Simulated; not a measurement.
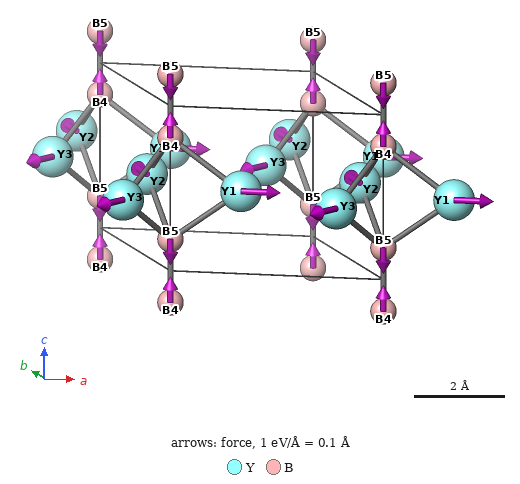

Starting geometry of crystalline Y3B2 (a generated structure, set up in P-62m) (coarse preliminary run) with the computed forces as purple arrows. A ball-and-stick model of the cell of the calculation, seen slightly off an axis.

Theory: DFT PBE, scalar-relativistic, plane waves, PAW. Set-up: plane-wave cutoff 420 eV; k-point mesh 6 × 6 × 4; occupations gaussian; smearing width 0.1 eV; no spin polarisation; cell and atoms relaxed; force threshold 0.04 eV/Å; at most 70 steps.

What follows when this structure is relaxed?

It isn't relaxed: the largest force vector, on Y atoms, is 9.05 eV/Å. The final displacements follow the starting forces only in part (cosine between the two patterns 0.57). The energy falls by 2713 meV per atom in 14 accepted moves (16 points after the start). The largest force component goes from 9 to 0.019 eV/Å. Pressure: 75.33 GPa at the start and −0.08 GPa at the end. At 2 points the geometry stayed and the basis and grid were re-selected for the new cell (energy shift of 51.0 meV per atom at most each time). The largest moves relative to the cell, 0.30 Å, are those of Y1, Y2 and Y3. Y2 goes along +b. Largest moves by element: Y 0.30 Å, B 0.18 Å. The drawn cell changes as follows: a = b 4.829 → 6.560 Å (+35.9 %), c 3.752 → 3.163 Å (−15.7 %); the volume changes by +55.6 %. Near-neighbour distances that change, for instance: Y1–Y2 2.775 → 4.283 Å, Y1–Y2 (another image) 2.794 → 3.566 Å, B4–B5 2.308 → 1.578 Å, Y1–B4 1.975 → 2.596 Å. New near contacts form: B4–B5 (2.31 → 1.58 Å). Among the angles between lasting bonds that change: Y1–B4–Y2 89.3° → 111.2°, Y1–B4–B5 125.8° → 107.7°. The space group stays P-62m (No. 189).

Limits of the set-up: the k-point mesh may be coarse for a cell with partly filled bands.

Time and hardware: the PBE cell relaxation behind this (5 atoms in its input) took 66 s of wall time on one thread of Arm Neoverse V2, with a peak memory of 0.35 GiB. Command: `dft run input.yaml --threads 1 --pin off --max-ram 2560MiB --backend cpu --events-out ev --progress --plain --runs-dir out`. The host was shared, and the program was a development build.
